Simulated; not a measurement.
# BFH2: molecular dynamics, part 2 of 2

Aim: follow the molecule's vibrations and see whether its bonds hold. The start is relaxed first. Runs: 250 steps of 1 fs under a Nosé-Hoover thermostat at 1000 K; 250 steps of 0.5 fs at constant energy, with velocities drawn for 500 K. SMILES of the start: BF.

RKS PBE0/def2-SVP.

### 7 Positions and forces

Positions (Å) and forces (eV/Å):

```xyz
4
time_fs=31.0 T=885 dE=0.0368
B     0.006    0.003   -0.005    1.064   -0.091    1.059
H    -0.056    0.016    1.238    0.078    0.024   -0.706
H     1.086   -0.026   -0.614   -0.697    0.045    0.165
F    -1.124   -0.001   -0.646   -0.446    0.021   -0.518
4
time_fs=62.0 T=1001 dE=0.0269
B     0.020    0.005   -0.004   -0.112   -0.096    0.409
H    -0.096    0.043    1.201    0.243    0.036    0.038
H     1.094   -0.048   -0.585   -0.440    0.046   -0.072
F    -1.131   -0.003   -0.646    0.309    0.014   -0.375
4
time_fs=94.0 T=958 dE=0.0845
B     0.029    0.016   -0.001   -0.307   -0.842   -0.060
H    -0.118    0.055    1.205    0.407    0.253   -0.065
H     1.114   -0.179   -0.598   -0.947    0.404    0.287
F    -1.136   -0.002   -0.647    0.847    0.185   -0.163
4
time_fs=125.0 T=1077 dE=0.1280
B     0.021    0.013   -0.024   -0.238   -0.577    2.206
H    -0.124    0.128    1.216    0.422    0.206   -0.766
H     1.103   -0.252   -0.498   -0.267    0.257   -0.525
F    -1.131   -0.001   -0.640    0.083    0.113   -0.915
4
time_fs=156.0 T=1202 dE=0.2054
B     0.024    0.020   -0.031    0.133   -1.008    1.296
H    -0.142    0.234    1.130    0.455    0.526    0.607
H     1.107   -0.400   -0.428   -0.582    0.441   -0.597
F    -1.131   -0.003   -0.636   -0.005    0.042   -1.307
4
time_fs=188.0 T=1017 dE=0.3704
B     0.055    0.032   -0.036   -2.118   -1.039    2.286
H    -0.190    0.361    1.164    1.056    0.292   -0.948
H     1.060   -0.584   -0.369   -0.347    0.669   -0.590
F    -1.144   -0.006   -0.637    1.409    0.078   -0.748
4
time_fs=219.0 T=1079 dE=0.4262
B     0.054    0.026   -0.035   -1.865   -1.686    0.542
H    -0.146    0.478    1.014    0.791    1.244    1.296
H     0.979   -0.738   -0.244   -0.082    0.550   -0.842
F    -1.141   -0.001   -0.636    1.156   -0.108   -0.996
4
time_fs=250.0 T=873 dE=0.5043
B     0.039    0.017   -0.059   -1.340   -0.061    3.820
H    -0.101    0.619    1.046    0.910    0.279   -1.020
H     0.886   -0.827   -0.088    0.425   -0.013   -1.204
F    -1.131    0.002   -0.633    0.005   -0.205   -1.596
```

On run 1: Against a set 1000 K the second half averages 1175 K with a spread of 321 K. The conserved energy strays from its start by at most 2.21 meV/atom, 3.9 % of the mean kinetic energy, fair for a step of 1 fs. The bonding pattern survives the run.

### 8 Run 2

250 steps of 0.5 fs at constant energy, with velocities drawn for 500 K, from the relaxed start.

Contents of input.yaml:

```yaml
crystal:
  periodic: [false, false, false]
  atoms:
    - { symbol: B, position_ang: [0.012596, 0.0, 0.007274] }
    - { symbol: H, position_ang: [-0.034137, 0.0, 1.215656] }
    - { symbol: H, position_ang: [1.035716, 0.0, -0.637392] }
    - { symbol: F, position_ang: [-1.126775, 0.0, -0.650538] }
basis:
  gaussian: { orbitals: def2-SVP }
hamiltonian:
  xc: pbe0
md:
  timestep: 0.5
  n_steps: 250
  ensemble: nve
  temperature: 500.0
  initial_velocities: maxwell_boltzmann
  seed: 718258
```

Run with:

```sh
> dft run input.yaml --threads 1 --pin off --max-ram 2048MiB --backend cpu --events-out ev --progress --plain --runs-dir out
```

Standard output, shortened:

```text
Warning: RAYON_NUM_THREADS=1 ignored (pool sized by the plan → 1); use --threads N
[...]
Functional definition: PBE0
[...]
411 factors; integrals over basis functions are off by at most 5.8e-4 eV
[...]
mean field -3420.16201544 eV, -125.6886357985 hartree, gradient 5.7e-5 eV, S^2 0.000000; 0 other end points of the search recorded, 0 dependent functions left out
[...]
reference -3420.16203349 eV, -125.6886364618 hartree; 8, 8 occupied and 30, 30 virtual orbitals, 411 factors
md step     0: t =     0.00 fs  T =   500.0 K  F+E_penalty+E_count = -3420.16201544 eV  E_kin = 0.129260 eV  conserved = -3420.03275544 eV  (22 SCF iters)
[...]
md step    18: t =     9.00 fs  T =    51.3 K  F+E_penalty+E_count = -3420.04491307 eV  E_kin = 0.013253 eV  conserved = -3420.03165959 eV  (16 SCF iters)
[...]
md step    36: t =    18.00 fs  T =   307.0 K  F+E_penalty+E_count = -3420.11179444 eV  E_kin = 0.079367 eV  conserved = -3420.03242699 eV  (21 SCF iters)
[...]
md step    54: t =    27.00 fs  T =   392.5 K  F+E_penalty+E_count = -3420.13389613 eV  E_kin = 0.101464 eV  conserved = -3420.03243234 eV  (22 SCF iters)
[...]
md step    72: t =    36.00 fs  T =    55.4 K  F+E_penalty+E_count = -3420.04602431 eV  E_kin = 0.014319 eV  conserved = -3420.03170572 eV  (19 SCF iters)
md step    73: t =    36.50 fs  T =   103.8 K  F+E_penalty+E_count = -3420.05867353 eV  E_kin = 0.026836 eV  conserved = -3420.03183711 eV  (19 SCF iters)
md step    74: t =    37.00 fs  T =   168.0 K  F+E_penalty+E_count = -3420.07546076 eV  E_kin = 0.043444 eV  conserved = -3420.03201703 eV  (19 SCF iters)
```

### 9 The output, continued: dynamics from the start

Output, continued, shortened:

```text
md step    75: t =    37.50 fs  T =   237.3 K  F+E_penalty+E_count = -3420.09355859 eV  E_kin = 0.061340 eV  conserved = -3420.03221887 eV  (22 SCF iters)
[...]
md step    99: t =    49.50 fs  T =   107.8 K  F+E_penalty+E_count = -3420.05972089 eV  E_kin = 0.027869 eV  conserved = -3420.03185225 eV  (19 SCF iters)
[...]
md step   123: t =    61.50 fs  T =    73.9 K  F+E_penalty+E_count = -3420.05078284 eV  E_kin = 0.019098 eV  conserved = -3420.03168491 eV  (19 SCF iters)
[...]
md step   147: t =    73.50 fs  T =   185.3 K  F+E_penalty+E_count = -3420.07970766 eV  E_kin = 0.047899 eV  conserved = -3420.03180838 eV  (20 SCF iters)
[...]
md step   169: t =    84.50 fs  T =   447.1 K  F+E_penalty+E_count = -3420.14804841 eV  E_kin = 0.115574 eV  conserved = -3420.03247459 eV  (21 SCF iters)
md step   170: t =    85.00 fs  T =   392.3 K  F+E_penalty+E_count = -3420.13368682 eV  E_kin = 0.101404 eV  conserved = -3420.03228233 eV  (21 SCF iters)
```

### 10 The output, continued: dynamics from the start

The log, continued, shortened:

```text
md step   171: t =    85.50 fs  T =   326.4 K  F+E_penalty+E_count = -3420.11646789 eV  E_kin = 0.084383 eV  conserved = -3420.03208448 eV  (21 SCF iters)
[...]
md step   191: t =    95.50 fs  T =   325.8 K  F+E_penalty+E_count = -3420.11663920 eV  E_kin = 0.084224 eV  conserved = -3420.03241525 eV  (22 SCF iters)
[...]
md step   211: t =   105.50 fs  T =    68.5 K  F+E_penalty+E_count = -3420.04946626 eV  E_kin = 0.017701 eV  conserved = -3420.03176565 eV  (19 SCF iters)
[...]
md step   231: t =   115.50 fs  T =   366.1 K  F+E_penalty+E_count = -3420.12705698 eV  E_kin = 0.094641 eV  conserved = -3420.03241595 eV  (21 SCF iters)
[...]
md step   249: t =   124.50 fs  T =   234.2 K  F+E_penalty+E_count = -3420.09253138 eV  E_kin = 0.060553 eV  conserved = -3420.03197831 eV  (21 SCF iters)
[...]
md step   250: t =   125.00 fs  T =   209.3 K  F+E_penalty+E_count = -3420.08595517 eV  E_kin = 0.054104 eV  conserved = -3420.03185094 eV  (21 SCF iters)
Total energy: -3420.08597358 eV, -125.6858413114 hartree
Atom 0 at     0.011170     0.001471    -0.001343 Å, force     1.075838    -0.051253     0.768526 eV/Å
Atom 1 at     0.000629    -0.001381     1.253843 Å, force    -0.194555     0.017695    -0.941056 eV/Å
Atom 2 at     1.125271    -0.004624    -0.597055 Å, force    -1.171639     0.020234     0.200583 eV/Å
Atom 3 at    -1.132560    -0.000518    -0.649801 Å, force     0.290356     0.013324    -0.028052 eV/Å
Dipole moment:     0.085966     0.002003     0.039619 e Å
```

Wall time 68 s (1 thread of Intel Xeon 6975P-C (Granite Rapids), shared host); peak memory 0.095 GiB.

### 11 What the atoms did

The trajectory, every 10 steps (energies from step 0):

| time (fs) | T (K) | potential energy change (meV/atom) | total energy change (meV/atom) |
| --- | --- | --- | --- |
| 0.0 | 500 | 0.0 | 0.00 |
| 5.0 | 243 | 16.7 | 0.09 |
| 10.0 | 96 | 26.4 | 0.26 |
| 15.0 | 295 | 13.5 | 0.20 |
| 20.0 | 226 | 17.9 | 0.12 |
| 25.0 | 344 | 10.2 | 0.09 |
| 30.0 | 287 | 13.9 | 0.18 |
| 35.0 | 34 | 30.4 | 0.28 |
| 40.0 | 324 | 11.5 | 0.11 |
| 45.0 | 404 | 6.2 | 0.05 |
| 50.0 | 160 | 22.2 | 0.18 |
| 55.0 | 227 | 17.9 | 0.26 |
| 60.0 | 185 | 20.6 | 0.22 |
| 65.0 | 269 | 15.0 | 0.07 |
| 70.0 | 437 | 4.1 | 0.04 |
| 75.0 | 134 | 23.9 | 0.23 |
| 80.0 | 109 | 25.6 | 0.27 |
| 85.0 | 392 | 7.1 | 0.12 |
| 90.0 | 260 | 15.6 | 0.08 |
| 95.0 | 241 | 16.9 | 0.15 |
| 100.0 | 233 | 17.5 | 0.24 |
| 105.0 | 131 | 24.1 | 0.18 |
| 110.0 | 403 | 6.3 | 0.05 |
| 115.0 | 336 | 10.7 | 0.13 |
| 120.0 | 53 | 29.2 | 0.28 |
| 125.0 | 209 | 19.0 | 0.23 |

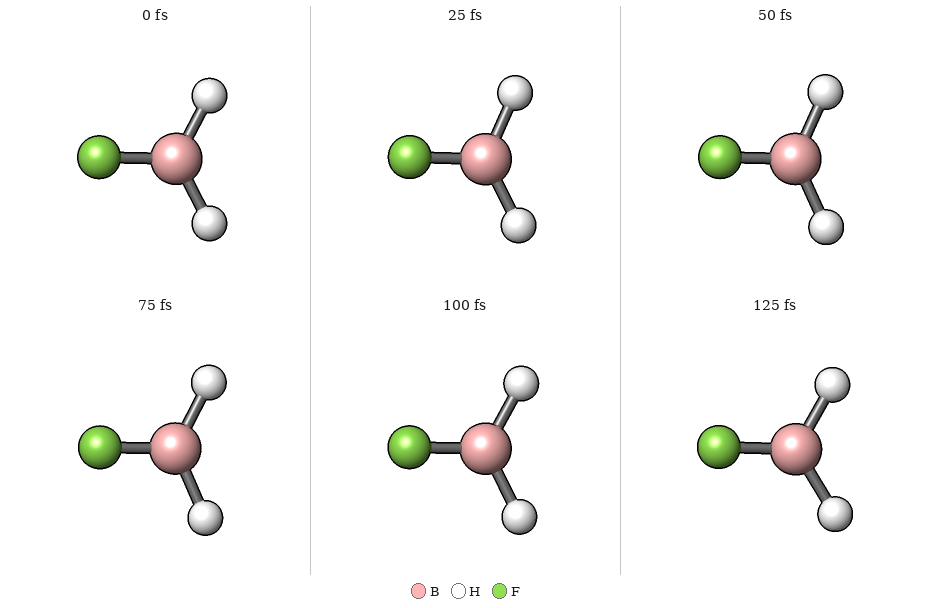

Six frames of the run, seen from a chosen angle. Sticks join atoms within a bonding distance in each frame.

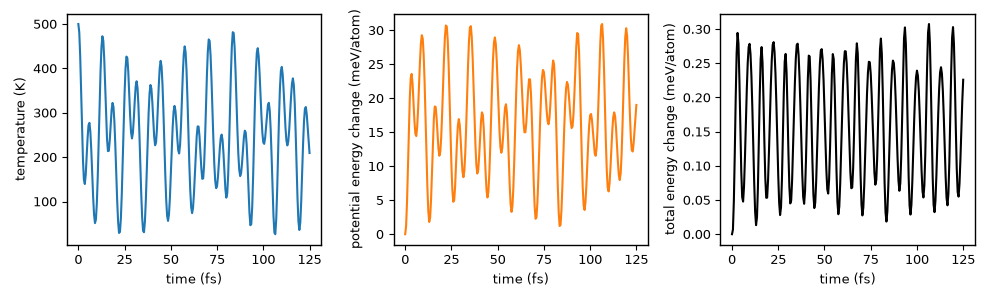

Time series of the run, each on its own scale.

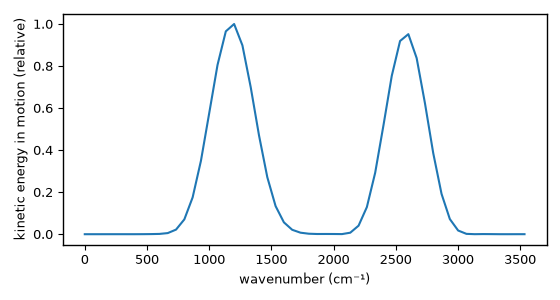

Power spectrum of the mass-weighted velocities; a run of 125 fs resolves no finer than about 530 cm⁻¹.

Maxima of the velocity power spectrum (cm⁻¹, relative height; resolution about 530 cm⁻¹): 1200 (100), 2600 (95).

### 12 Positions and forces

Positions (Å) and forces (eV/Å):

```xyz
4
time_fs=15.5 T=242 dE=0.0678
B     0.018    0.000    0.012   -1.181    0.006   -0.933
H    -0.059    0.001    1.167    0.088   -0.002    1.377
H     0.978    0.001   -0.646    1.105   -0.002   -0.485
F    -1.126    0.000   -0.650   -0.013   -0.002    0.041
4
time_fs=31.0 T=359 dE=0.0367
B     0.016    0.000    0.007   -0.505   -0.015   -0.074
H     0.027   -0.001    1.198   -0.343    0.005    0.473
H     1.053   -0.001   -0.567    0.354    0.005   -0.641
F    -1.133    0.000   -0.653    0.494    0.005    0.242
4
time_fs=47.0 T=162 dE=0.0883
B     0.004    0.000    0.003    1.028    0.029    0.657
H    -0.109    0.003    1.256    0.462   -0.011   -0.992
H     1.014    0.002   -0.733   -0.430   -0.010    0.867
F    -1.117    0.000   -0.645   -1.061   -0.008   -0.533
4
time_fs=62.5 T=117 dE=0.0999
B     0.027    0.001    0.011   -0.016   -0.026    0.052
H     0.034   -0.001    1.263   -0.324    0.009   -0.913
H     1.133   -0.002   -0.586   -1.112    0.010    0.132
F    -1.144    0.000   -0.658    1.452    0.007    0.729
4
time_fs=78.0 T=238 dE=0.0682
B    -0.006    0.000    0.000    1.286    0.023    0.304
H    -0.084    0.003    1.188    0.251   -0.007    0.511
H     0.968    0.002   -0.702    0.468   -0.008    0.191
F    -1.110    0.000   -0.642   -2.005   -0.008   -1.006
4
time_fs=94.0 T=87 dE=0.1078
B     0.037    0.001    0.014   -2.221   -0.032   -0.878
H     0.018   -0.001    1.181   -0.283    0.011    1.101
H     1.048   -0.003   -0.553    0.934    0.009   -0.984
F    -1.144    0.000   -0.657    1.571    0.012    0.762
4
time_fs=109.5 T=394 dE=0.0274
B     0.006   -0.001    0.006    0.306    0.044    0.152
H    -0.074    0.005    1.216    0.251   -0.016   -0.075
H     0.983    0.003   -0.701    0.322   -0.015    0.265
F    -1.118    0.000   -0.646   -0.878   -0.014   -0.342
4
time_fs=125.0 T=209 dE=0.0761
B     0.011    0.002   -0.001    1.076   -0.051    0.768
H     0.001   -0.001    1.254   -0.195    0.018   -0.941
H     1.125   -0.005   -0.597   -1.172    0.020    0.201
F    -1.133   -0.001   -0.650    0.290    0.013   -0.028
```

Reading of run 2. The temperature starts at 500 K and averages 247 K in the second half, where it ranges from 26 to 482 K. About half is expected from a start at a minimum: kinetic energy passes into potential energy until both shares match. The total energy strays from its start by at most 0.31 meV/atom, 1.9 % of the mean kinetic energy, which is good for a step of 0.5 fs. The bonding pattern survives the run.

### 13 Summary of results

The summary covers parts 1 to 2.

```
                                     quantity                                    value
                      relaxation of the start                  2 moves, 0.022 eV lower
                                run 1: length                        250 steps of 1 fs
      run 1: temperature, first and last step                           1000 and 873 K
              run 1: temperature, second half          mean 1175 K, from 541 to 2084 K
         run 1: potential energy, second half  +76 meV/atom from this run's first step
run 1: largest change of the conserved energy                            2.21 meV/atom
                run 1: bonds formed or broken                                        0
                                run 2: length                      250 steps of 0.5 fs
      run 2: temperature, first and last step                            500 and 209 K
              run 2: temperature, second half             mean 247 K, from 26 to 482 K
         run 2: potential energy, second half  +17 meV/atom from this run's first step
    run 2: largest change of the total energy                            0.31 meV/atom
                run 2: bonds formed or broken                                        0
```

What this shows: Mean temperatures of the second halves: 1175 K, 247 K. No bond formed or broke in any run. A run of 125 fs with 4 atoms shows the motion but fixes no equilibrium value. The nuclei move classically, without zero-point motion, which matters most for hydrogen.
